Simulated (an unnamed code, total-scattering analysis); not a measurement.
# TiO2: neutron diffraction with isotope substitution

Two samples of TiO2 (Ti 33.3, O 66.7 atom %; 2300 K, fixed volume (mean pressure -0.7 GPa); ρ₀ = 0.0724 Å⁻³) differ only in the isotope of Ti: 46Ti (b = 4.72 fm) and 48Ti (b = -5.86 fm). Other lengths: O 5.8037 fm. The data are simulated by ab initio molecular dynamics with the unnamed code (PBE-D3(BJ), plane waves, PAW default files, Langevin thermostat, no spin, fixed volume), at a lowered cutoff of 330 eV. The average runs over 0.60 ps of 72 atoms, so shells between rare elements are rough. Mean temperature 2253 K, largest m.s.d. 0.75 Å², energy drift +33 meV an atom (last third less first, no steady trend), Langevin friction 10 ps⁻¹; the first quarter of the run is discarded. Start: last frame of a classical run of this cell at the same density and temperature. So short a stretch relaxes bonds and nearest shells but still remembers its start. It is a melt by its history, in a run too short to show flow. The partials come from the cell's reciprocal vectors below 4 Å⁻¹ and from g(r) above; absorption, incoherent and inelastic scattering are left out. F(Q) = Σ ci cj bi bj (Sij − 1), in barn per steradian and atom:

| Q (Å⁻¹) | 46Ti | 48Ti | difference |
| --- | --- | --- | --- |
| 0.9 | -0.241 | -0.331 | 0.089 |
| 1.2 | -0.218 | -0.325 | 0.106 |
| 1.5 | -0.185 | -0.312 | 0.128 |
| 1.8 | -0.082 | -0.213 | 0.131 |
| 2.1 | -0.135 | -0.020 | -0.115 |
| 2.4 | -0.071 | 0.476 | -0.547 |
| 2.7 | 0.011 | 0.393 | -0.381 |
| 3.0 | -0.012 | 0.039 | -0.051 |
| 3.3 | -0.004 | -0.091 | 0.087 |
| 3.6 | 0.004 | -0.131 | 0.134 |
| 3.9 | 0.027 | -0.108 | 0.135 |
| 4.2 | 0.051 | -0.081 | 0.132 |
| 4.5 | 0.054 | -0.057 | 0.111 |
| 4.8 | 0.035 | -0.006 | 0.041 |
| 5.1 | 0.007 | 0.040 | -0.033 |
| 5.4 | -0.021 | 0.056 | -0.078 |
| 5.7 | -0.042 | 0.051 | -0.093 |
| 6.0 | -0.046 | 0.035 | -0.081 |
| 6.3 | -0.033 | 0.014 | -0.047 |
| 6.6 | -0.011 | -0.004 | -0.006 |
| 6.9 | 0.012 | -0.016 | 0.028 |
| 7.2 | 0.028 | -0.021 | 0.049 |
| 7.5 | 0.031 | -0.021 | 0.052 |
| 7.8 | 0.022 | -0.019 | 0.040 |
| 8.1 | 0.008 | -0.014 | 0.022 |
| 8.4 | -0.002 | -0.005 | 0.003 |
| 8.7 | -0.009 | 0.007 | -0.016 |
| 9.0 | -0.013 | 0.016 | -0.029 |
| 9.3 | -0.014 | 0.018 | -0.032 |
| 9.6 | -0.012 | 0.014 | -0.026 |
| 9.9 | -0.006 | 0.008 | -0.014 |
| 10.2 | 0.002 | 0.001 | 0.001 |
| 10.5 | 0.007 | -0.006 | 0.012 |
| 10.8 | 0.008 | -0.010 | 0.018 |

The first difference in real space, ΔG(r), in barn (from the pair functions, so without the broadening of a finite Q range):

```
r (Å)  first difference G(r)
 1.22                 -0.260
 1.30                 -0.260
 1.38                 -0.260
 1.46                 -0.260
 1.54                 -0.247
 1.62                 -0.041
 1.70                  0.564
 1.78                  1.015
 1.86                  1.065
 1.94                  0.790
 2.02                  0.499
 2.10                  0.321
 2.18                  0.110
 2.26                 -0.010
 2.34                 -0.070
 2.42                 -0.111
 2.50                 -0.145
 2.58                 -0.173
 2.66                 -0.176
 2.74                 -0.180
 2.82                 -0.188
 2.90                 -0.183
 2.98                 -0.180
 3.06                 -0.176
 3.14                 -0.151
 3.22                 -0.147
 3.30                 -0.138
 3.38                 -0.120
 3.46                 -0.102
 3.54                 -0.077
 3.62                 -0.037
 3.70                  0.008
 3.78                  0.011
 3.86                  0.037
 3.94                  0.073
 4.02                  0.094
 4.10                  0.098
 4.18                  0.104
 4.26                  0.108
 4.34                  0.123
 4.42                  0.123
```

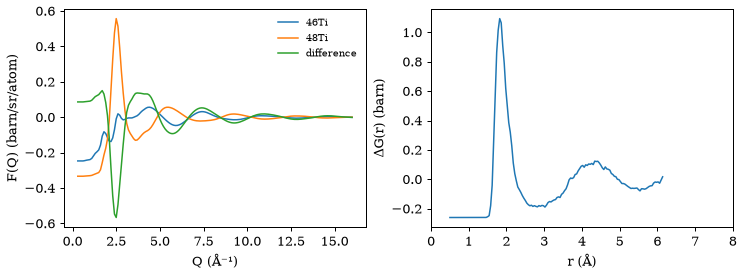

**Question.** Which pairs survive in the difference, and what is the first shell of Ti?

Pairs without Ti cancel. ΔG(r) = Σ W [g(r) − 1] with W = 2 c(Ti) c(j) b(j) Δb, and c(Ti)² (b₁² − b₂²) for Ti–Ti: Ti–Ti -0.0134, Ti–O 0.2729 barn. At small r, ΔG → −ΣW = -0.259; in this finite cell the Ti–Ti term carries (N − 1)/N with N = 24 atoms of Ti, which gives -0.260.

The first feature, at 1.83 Å, is Ti–O. n = 4πρ₀ c(O)/W ∫ r² [ΔG − ΔG(0)] dr up to 2.74 Å gives 5.0 O around each Ti; the coordinates give 5.03 up to 2.74 Å.

Shells of Ti from the coordinates: Ti–O at 1.83 Å, 5.0 neighbours to 2.74 Å; Ti–Ti at 3.51 Å, 7.4 neighbours to 4.22 Å, a soft count (first peaks with a usable minimum only).

The run (unnamed code, dynamics stopped short of 575 steps, PBE-D3(BJ), TiO2, 72 atoms, k-mesh 1×1×1, cutoff 330 eV) took 84 min on 4 threads of Arm Neoverse V2, shared host.

[Logs are printed without paths, hosts, clocks, repeated set-up lines and the standing remarks that a program may print on its own settings, such as how far it seeks lower states.]
